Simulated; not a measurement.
A ladder of methods for [B2H4]− (SMILES B[BH2-])

[B2H4]−: 6 atoms, total charge -1, spin state doublet. SMILES: `B[BH2-]`. The coordinates come from a GFN2-xTB relaxation.

```
atom    x (Å)    y (Å)    z (Å)
   B  -0.1716  -0.7714  -0.0253
   B   0.1693   0.7737   0.0273
   H  -0.5804  -1.4388   0.9210
   H  -0.0699  -1.4854  -1.0207
   H   0.5757   1.4355  -0.9254
   H   0.0769   1.4865   1.0230
```

Quantity: the energy change with the B1–H3 bond stretched from 1.228 to 1.535 Å, in eV. The values are calculated.

| level | kind | program | value (eV) | less FCI/STO-3G | CPU time (all runs) |
| --- | --- | --- | --- | --- | --- |
| USVWN5/STO-3G | LDA | unnamed code | 0.99 | +0.03 | 1.3 s |
| U-revPBE/STO-3G | GGA | unnamed code | 0.91 | -0.05 | 2.2 s |
| U-r2SCAN0/STO-3G | hybrid meta-GGA | unnamed code | 1.10 | +0.14 | 5 s |
| UBHLYP/STO-3G | global hybrid | unnamed code | 1.14 | +0.18 | 2 s |
| U-wB97M-V/STO-3G | range-separated hybrid | unnamed code | 1.06 | +0.10 | 26 s |
| UB2PLYP/STO-3G | double hybrid | unnamed code | 1.05 | +0.09 | 2.4 s |
| UMP2/STO-3G | perturbation theory | unnamed code | 1.08 | +0.12 | 0.12 s |
| UCCSD(T)/STO-3G | coupled cluster or CI | unnamed code | 0.96 | 0.00 | 0.25 s |
| UCCSDT/STO-3G | coupled cluster or CI | unnamed code | 0.96 | 0.00 | 0.83 s |
| FCI/STO-3G | exact in the basis | unnamed code | 0.96 | 0.00 | 8.7 s |

FCI/STO-3G is exact within its basis and frozen core, so for wave-function methods in that basis the difference is their error; functionals converge differently with the basis, so for them it is only a difference. Sets without diffuse functions describe the anion poorly. The first shape isn't each level's own minimum. The values span 0.91 to 1.14 eV. All rows use very small basis sets, so even the best lies far from the true value. CPU times are rough (shared hosts): they show what a rung costs within a factor of a few.

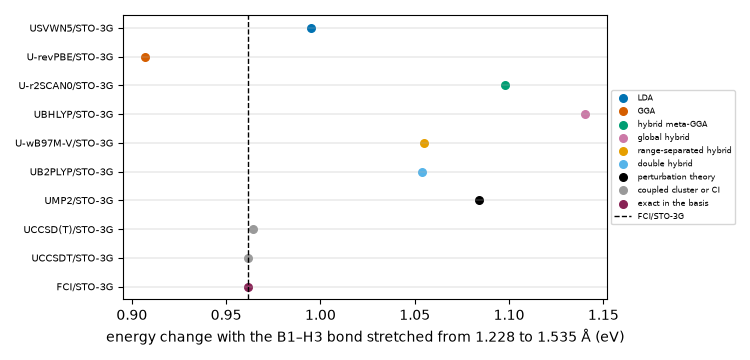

The values of the table, level by level.

Hardware for the timed runs behind this: one thread of Arm Neoverse V2. The machines were shared, and the program was a development build.
